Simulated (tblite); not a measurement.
## AlH2ClO2: geometry relaxation

AlH2ClO2, computed with GFN1-xTB, R-SCC (tblite 0.8.0).

The geometry comes from this level: GFN2-xTB.

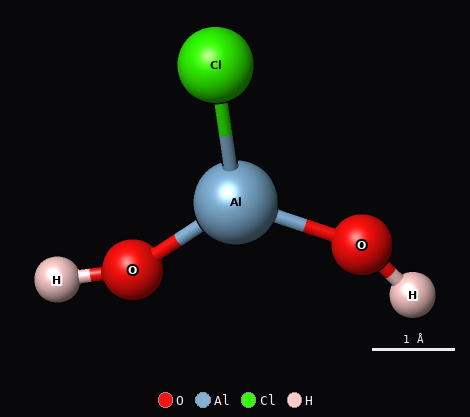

Figure 1. The structure as given in the input (ball-and-stick view, seen at a tilt). Sticks mark near contacts. Bond lengths as drawn: Al–Cl 2.03 Å, Al–O 1.65 Å and H–O 0.95 Å.

The input (xtb_job.py)
```python
import json
import numpy as np
from tblite.interface import Calculator
from tblite.interface import symbols_to_numbers
from scipy.optimize import minimize

symbols = list(map(str, np.loadtxt("start.xyz", skiprows=2, usecols=0, dtype=str, ndmin=1)))
numbers = np.array(symbols_to_numbers(symbols))
positions = np.loadtxt("start.xyz", skiprows=2, usecols=(1, 2, 3), ndmin=2) / 0.529177210903

xtb = Calculator("GFN1-xTB", numbers, positions, charge=0, uhf=0)
xtb.set("verbosity", 0)
xtb.set("accuracy", 0.01)
last, frames, energies, grads = [None], [], [], []

def fun(x):
    xtb.update(x.reshape(-1, 3))
    last[0] = xtb.singlepoint(last[0])
    return float(last[0].get('energy')), last[0].get('gradient').ravel()

def show(x):
    e, g = fun(x)
    frames.append(x.reshape(-1, 3).tolist())
    energies.append(e)
    grads.append(g.reshape(-1, 3).tolist())
    print(f"{len(energies) - 1:4d} {e:16.9f} {np.abs(g).max():12.3e} {np.linalg.norm(g):12.3e}")

print("step      energy/Eh       max grad     grad norm")
show(positions.ravel())
opt = minimize(fun, positions.ravel(), jac=True, method="BFGS", callback=show, options={"gtol": 3e-05, "maxiter": 500})
print("converged:", opt.success, "-", opt.message)
fun(opt.x)
sp = last[0]
final = opt.x.reshape(-1, 3)
print("final geometry (angstrom)")
for s, p in zip(symbols, final * 0.529177210903):
    print(f"{s:<2} {p[0]:12.6f} {p[1]:12.6f} {p[2]:12.6f}")
print(f"Total energy: {sp.get('energy') * 2625.4996:.8f} kJ/mol")
eps = np.atleast_2d(sp.get("orbital-energies")) * 27.211386
occ = np.atleast_2d(sp.get("orbital-occupations"))
filled = occ.sum(axis=0) if eps.shape[0] == 1 else occ[0]
homo = np.nonzero(filled > 0.5)[0].max()
print(f"HOMO {eps[0, homo]:.4f} eV")
if homo + 1 < eps.shape[1]:
    print(f"LUMO {eps[0, homo + 1]:.4f} eV, gap {eps[0, homo + 1] - eps[0, homo]:.4f} eV")
mu = sp.get("dipole") * 2.541746
print(f"|mu|: {np.linalg.norm(mu):.4f} D, components " + " ".join(f"{c:.4f}" for c in mu))
q = sp.get("charges")
print("Charges:", " ".join(f"{s}{i + 1}={c:+.4f}" for i, (s, c) in enumerate(zip(symbols, q))))
out = {k: np.asarray(sp.get(k)).tolist() for k in ("energy", "gradient", "charges", "dipole", "orbital-energies", "orbital-occupations")}
out.update(symbols=symbols, positions=(positions * 0.529177210903).tolist(), final=final.tolist(), frames=frames, step_energies=energies, grads=grads, success=bool(opt.success))
json.dump(out, open("results.json", "w"))
```

File start.xyz
```
6

O     -0.282640     1.227500    -0.729300
Al    -0.153170    -0.294650    -0.105140
O      0.805010    -0.593570     1.200370
Cl    -1.142520    -1.887130    -0.878970
H     -0.630190     1.843740    -1.356700
H      1.403510    -0.295890     1.869750
```

Run on 1 thread of Intel Xeon @ 2.70GHz, 189 GiB of memory available, shared host.

Command:
```bash
python xtb_job.py
```

Output
```
step      energy/Eh       max grad     grad norm
   0    -16.205550051    7.815e-03    1.662e-02
   1    -16.205802312    6.082e-03    1.379e-02
   2    -16.206202206    3.801e-03    8.118e-03
   3    -16.206420899    1.765e-03    3.809e-03
   4    -16.206436940    1.668e-03    3.780e-03
   5    -16.206467034    1.622e-03    3.874e-03
   6    -16.206522592    1.685e-03    4.188e-03
   7    -16.206618766    2.046e-03    4.932e-03
   8    -16.206749170    3.256e-03    6.665e-03
   9    -16.206820439    3.150e-03    6.582e-03
  10    -16.206891678    1.738e-03    4.962e-03
  11    -16.206925227    1.455e-03    3.180e-03
  12    -16.206942022    1.506e-03    3.121e-03
  13    -16.206965374    2.670e-03    4.136e-03
  14    -16.207001919    3.524e-03    5.144e-03
  15    -16.207054680    3.573e-03    5.630e-03
  16    -16.207092958    2.197e-03    3.415e-03
  17    -16.207107242    7.302e-04    1.700e-03
  18    -16.207110910    5.860e-04    1.197e-03
  19    -16.207112828    5.828e-04    1.169e-03
  20    -16.207116067    5.848e-04    1.180e-03
  21    -16.207121415    5.288e-04    1.114e-03
  22    -16.207128482    4.320e-04    1.031e-03
  23    -16.207131070    4.301e-04    8.122e-04
  24    -16.207132232    2.367e-04    4.582e-04
  25    -16.207132524    1.215e-04    2.916e-04
  26    -16.207132672    1.303e-04    2.813e-04
  27    -16.207132891    1.870e-04    3.717e-04
  28    -16.207133258    2.701e-04    5.186e-04
  29    -16.207133893    3.546e-04    6.811e-04
  30    -16.207134980    4.298e-04    8.352e-04
  31    -16.207136681    4.595e-04    9.172e-04
  32    -16.207138315    3.451e-04    7.238e-04
  33    -16.207138939    1.715e-04    3.526e-04
  34    -16.207139147    2.238e-05    5.108e-05
converged: True - Optimization terminated successfully.
final geometry (angstrom)
O     -0.219616     1.252867    -0.657148
Al    -0.150132    -0.326458    -0.091789
O      0.810043    -0.678693     1.232591
Cl    -1.188067    -1.884112    -0.937640
H     -0.628054     1.783490    -1.335651
H      1.375826    -0.147094     1.789647
Total energy: -42551.83734812 kJ/mol
HOMO -12.8268 eV
LUMO -6.9812 eV, gap 5.8456 eV
|mu|: 2.8015 D, components 0.4274 2.7535 -0.2901
Charges: O1=-0.6082 Al2=+0.6125 O3=-0.5946 Cl4=-0.1317 H5=+0.3578 H6=+0.3642
```

Trajectory as extended XYZ (Å, eV, eV/Å), 16 of the 35 frames kept, from step=0 to step=34
```
6
Properties=species:S:1:pos:R:3:forces:R:3 step=0 energy=-440.97548
O    -0.2826    1.2275   -0.7293    0.0985   0.3676   0.0138
Al   -0.1532   -0.2947   -0.1051   -0.0031  -0.0129  -0.0002
O     0.8050   -0.5936    1.2004    0.1043  -0.2923   0.2207
Cl   -1.1425   -1.8871   -0.8790   -0.2588  -0.4018  -0.2068
H    -0.6302    1.8437   -1.3567   -0.1171   0.1564  -0.1957
H     1.4035   -0.2959    1.8698    0.1762   0.1831   0.1682
6
Properties=species:S:1:pos:R:3:forces:R:3 step=2 energy=-440.99323
O    -0.2791    1.2398   -0.7285    0.0728   0.1955   0.0332
Al   -0.1536   -0.2955   -0.1055   -0.0126  -0.0422  -0.0035
O     0.8090   -0.6036    1.2085    0.0454  -0.1918   0.1157
Cl   -1.1508   -1.8999   -0.8857   -0.1002  -0.1409  -0.0844
H    -0.6343    1.8488   -1.3634   -0.0654   0.0456  -0.0966
H     1.4088   -0.2896    1.8745    0.0600   0.1339   0.0356
6
Properties=species:S:1:pos:R:3:forces:R:3 step=5 energy=-441.00043
O    -0.2727    1.2554   -0.7252    0.0393  -0.0158   0.0545
Al   -0.1543   -0.2981   -0.1055    0.0181   0.0135   0.0187
O     0.8130   -0.6197    1.2184   -0.0377  -0.0768  -0.0244
Cl   -1.1591   -1.9112   -0.8927    0.0253   0.0693   0.0112
H    -0.6396    1.8518   -1.3711   -0.0033  -0.0737   0.0182
H     1.4127   -0.2781    1.8760   -0.0417   0.0834  -0.0781
6
Properties=species:S:1:pos:R:3:forces:R:3 step=7 energy=-441.00456
O    -0.2644    1.2633   -0.7170    0.0231  -0.0869   0.0554
Al   -0.1532   -0.2999   -0.1037    0.0545   0.1023   0.0381
O     0.8119   -0.6381    1.2227   -0.0585  -0.0220  -0.0674
Cl   -1.1596   -1.9075   -0.8945    0.0033   0.0455  -0.0095
H    -0.6429    1.8439   -1.3728    0.0228  -0.1052   0.0608
H     1.4082   -0.2618    1.8655   -0.0452   0.0662  -0.0774
6
Properties=species:S:1:pos:R:3:forces:R:3 step=9 energy=-441.01005
O    -0.2471    1.2744   -0.6985    0.0045  -0.1353   0.0464
Al   -0.1490   -0.3000   -0.0984    0.0895   0.1620   0.0647
O     0.8083   -0.6739    1.2289   -0.0425   0.0956  -0.0828
Cl   -1.1587   -1.8945   -0.8972   -0.0640  -0.0357  -0.0705
H    -0.6476    1.8212   -1.3719    0.0491  -0.1074   0.0948
H     1.3942   -0.2273    1.8372   -0.0366   0.0209  -0.0527
6
Properties=species:S:1:pos:R:3:forces:R:3 step=11 energy=-441.01290
O    -0.2392    1.2724   -0.6879    0.0266  -0.0246   0.0411
Al   -0.1442   -0.2956   -0.0936   -0.0076  -0.0166  -0.0044
O     0.8049   -0.6844    1.2278   -0.0020   0.0712  -0.0241
Cl   -1.1586   -1.8859   -0.8997   -0.0666  -0.0322  -0.0748
H    -0.6470    1.8048   -1.3662    0.0171  -0.0399   0.0338
H     1.3842   -0.2113    1.8197    0.0325   0.0422   0.0285
6
Properties=species:S:1:pos:R:3:forces:R:3 step=14 energy=-441.01499
O    -0.2341    1.2678   -0.6800    0.0255   0.0609   0.0139
Al   -0.1446   -0.2973   -0.0936   -0.0956  -0.1812  -0.0664
O     0.8049   -0.6754    1.2251    0.0747   0.0383   0.0832
Cl   -1.1672   -1.8872   -0.9103    0.0080   0.0661  -0.0099
H    -0.6441    1.7950   -1.3595   -0.0063   0.0012  -0.0083
H     1.3852   -0.2028    1.8183   -0.0063   0.0147  -0.0124
6
Properties=species:S:1:pos:R:3:forces:R:3 step=16 energy=-441.01747
O    -0.2198    1.2671   -0.6618   -0.0103   0.0224  -0.0198
Al   -0.1489   -0.3094   -0.0954   -0.0365  -0.1130  -0.0121
O     0.8074   -0.6694    1.2264    0.0498   0.0003   0.0631
Cl   -1.1813   -1.8839   -0.9292    0.0297   0.0722   0.0158
H    -0.6414    1.7745   -1.3498   -0.0031   0.0212  -0.0103
H     1.3841   -0.1789    1.8097   -0.0297  -0.0031  -0.0367
6
Properties=species:S:1:pos:R:3:forces:R:3 step=18 energy=-441.01795
O    -0.2160    1.2683   -0.6573   -0.0162  -0.0301  -0.0115
Al   -0.1493   -0.3134   -0.0947    0.0183  -0.0024   0.0241
O     0.8080   -0.6735    1.2285   -0.0007  -0.0162   0.0039
Cl   -1.1822   -1.8794   -0.9316   -0.0103   0.0084  -0.0157
H    -0.6415    1.7689   -1.3483    0.0030   0.0206  -0.0024
H     1.3811   -0.1708    1.8034    0.0060   0.0197   0.0016
6
Properties=species:S:1:pos:R:3:forces:R:3 step=20 energy=-441.01810
O    -0.2159    1.2675   -0.6569   -0.0166  -0.0301  -0.0120
Al   -0.1482   -0.3141   -0.0931    0.0126   0.0136   0.0119
O     0.8083   -0.6769    1.2298    0.0009  -0.0085   0.0037
Cl   -1.1821   -1.8771   -0.9322   -0.0187  -0.0064  -0.0218
H    -0.6416    1.7682   -1.3482    0.0093   0.0122   0.0080
H     1.3796   -0.1676    1.8006    0.0125   0.0191   0.0101
6
Properties=species:S:1:pos:R:3:forces:R:3 step=23 energy=-441.01850
O    -0.2182    1.2596   -0.6575   -0.0022  -0.0113   0.0006
Al   -0.1461   -0.3197   -0.0887   -0.0159   0.0064  -0.0221
O     0.8114   -0.6790    1.2345   -0.0050  -0.0077  -0.0040
Cl   -1.1876   -1.8724   -0.9406    0.0012  -0.0038   0.0026
H    -0.6391    1.7690   -1.3453    0.0087   0.0027   0.0101
H     1.3796   -0.1574    1.7975    0.0132   0.0136   0.0127
6
Properties=species:S:1:pos:R:3:forces:R:3 step=25 energy=-441.01854
O    -0.2192    1.2582   -0.6583    0.0007  -0.0020   0.0016
Al   -0.1468   -0.3203   -0.0894   -0.0041  -0.0033  -0.0042
O     0.8118   -0.6772    1.2344   -0.0024  -0.0011  -0.0027
Cl   -1.1883   -1.8731   -0.9413    0.0035  -0.0035   0.0055
H    -0.6384    1.7704   -1.3448    0.0043   0.0063   0.0036
H     1.3809   -0.1579    1.7994   -0.0021   0.0037  -0.0038
6
Properties=species:S:1:pos:R:3:forces:R:3 step=27 energy=-441.01855
O    -0.2195    1.2580   -0.6586    0.0007   0.0026   0.0002
Al   -0.1472   -0.3202   -0.0899    0.0036  -0.0033   0.0055
O     0.8116   -0.6770    1.2341    0.0007   0.0034  -0.0002
Cl   -1.1878   -1.8735   -0.9405   -0.0015  -0.0096   0.0010
H    -0.6381    1.7712   -1.3446    0.0036   0.0069   0.0025
H     1.3810   -0.1584    1.7996   -0.0071   0.0000  -0.0089
6
Properties=species:S:1:pos:R:3:forces:R:3 step=29 energy=-441.01858
O    -0.2198    1.2573   -0.6587    0.0007   0.0086  -0.0018
Al   -0.1477   -0.3207   -0.0904    0.0109  -0.0011   0.0141
O     0.8112   -0.6773    1.2337    0.0042   0.0079   0.0029
Cl   -1.1872   -1.8746   -0.9395   -0.0086  -0.0182  -0.0054
H    -0.6369    1.7730   -1.3437    0.0031   0.0062   0.0020
H     1.3804   -0.1576    1.7986   -0.0101  -0.0034  -0.0118
6
Properties=species:S:1:pos:R:3:forces:R:3 step=32 energy=-441.01870
O    -0.2200    1.2532   -0.6578   -0.0008   0.0121  -0.0047
Al   -0.1500   -0.3254   -0.0919    0.0116   0.0040   0.0136
O     0.8099   -0.6787    1.2325    0.0072   0.0084   0.0066
Cl   -1.1871   -1.8825   -0.9369   -0.0124  -0.0177  -0.0103
H    -0.6292    1.7826   -1.3369    0.0014  -0.0009   0.0021
H     1.3765   -0.1492    1.7911   -0.0070  -0.0058  -0.0071
6
Properties=species:S:1:pos:R:3:forces:R:3 step=34 energy=-441.01872
O    -0.2196    1.2529   -0.6572    0.0004   0.0003   0.0004
Al   -0.1501   -0.3265   -0.0918    0.0006   0.0007   0.0005
O     0.8100   -0.6787    1.2326    0.0007   0.0003   0.0008
Cl   -1.1881   -1.8841   -0.9376   -0.0010  -0.0011  -0.0009
H    -0.6280    1.7835   -1.3357   -0.0005   0.0003  -0.0007
H     1.3758   -0.1471    1.7896   -0.0002  -0.0004  -0.0001
```

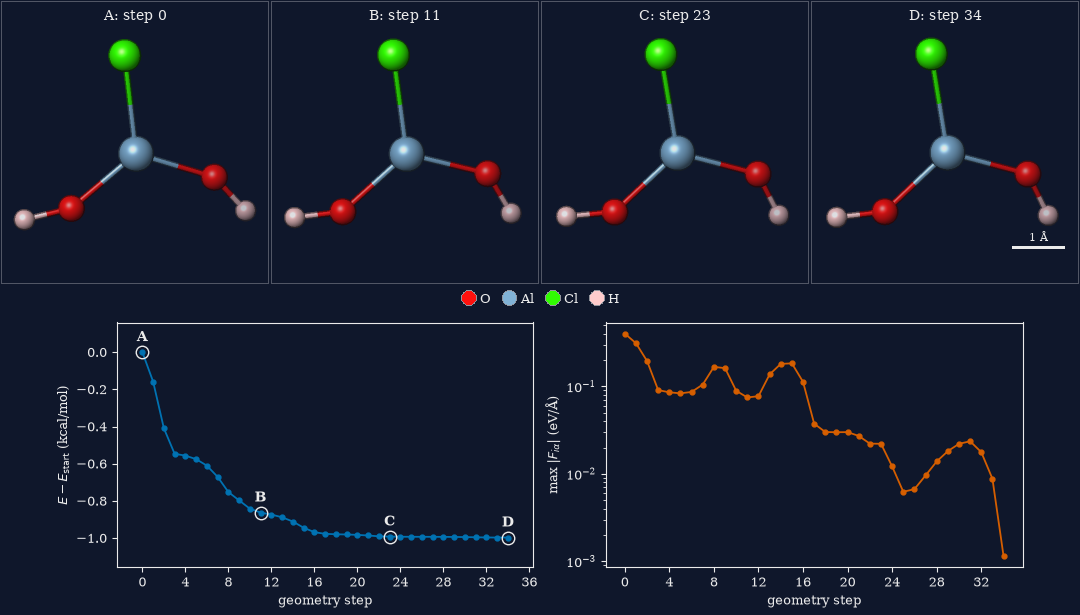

Figure 2. Frames of the relaxation (ball-and-stick view, seen at a tilt) above the curves, on which the letters mark them (steps are counted from 0).

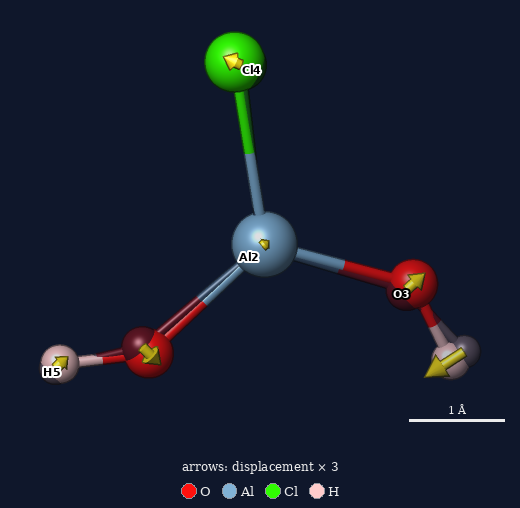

Figure 3. Start (faint) and end (solid) with the displacements as yellow arrows, magnified 3 times (ball-and-stick view, seen at a tilt). The two geometries are laid on each other by the best rigid fit. Over 34 geometry steps the energy falls by 1.00 kcal/mol. Largest force component: 0.4 eV/Å at the start, 0.0011 eV/Å at the end. H6 moves most after the best rigid fit: 0.17 Å. Largest moves by element: H 0.17 Å, O 0.10 Å, Cl 0.07 Å, Al 0.03 Å. Among the contacts that change: O1–Al2 1.650 → 1.679 Å, Al2–O3 1.647 → 1.673 Å, Al2–Cl4 2.028 → 2.054 Å, O3–H6 0.946 → 0.956 Å. Among the angles that change: Al2–O3–H6 150.7° → 133.2°, Al2–O1–H5 151.7° → 141.4°. (Atoms are counted from 1 in the order of the input.)

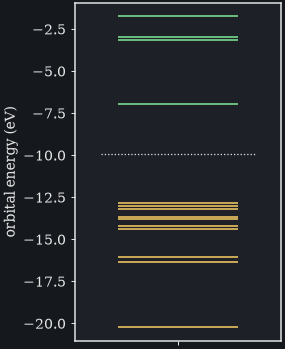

Figure 4. Orbital energies near the frontier; the dotted line parts filled from empty levels, and levels within 0.02 eV of each other stand side by side. Highest filled −12.83 eV, lowest empty −6.98 eV, 5.85 eV apart.

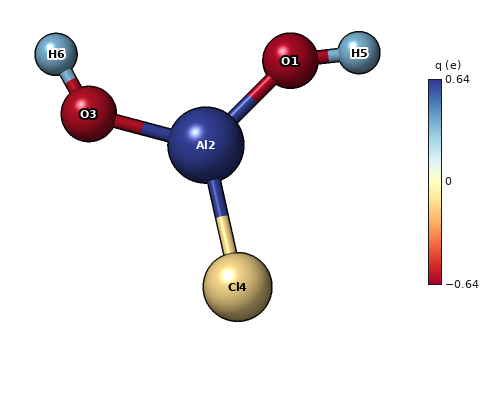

Figure 5. Mulliken charges, as the colour of each atom (ball-and-stick view, seen at a tilt; atoms are numbered from 1 in the order of the input). By element: O −0.61 to −0.59, Al +0.61, Cl −0.13 and H +0.36 e.

Summary

| quantity | value |
| --- | --- |
| outcome | converged |
| total energy | −16.207139 hartree |
| basis functions | 30 |
| largest force | 0.002 eV/Å |
| HOMO | −12.83 eV |
| LUMO | −6.98 eV |
| dipole moment | 2.80 D |
| wall time | 1.4 s |
| peak memory | 0.085 GiB |
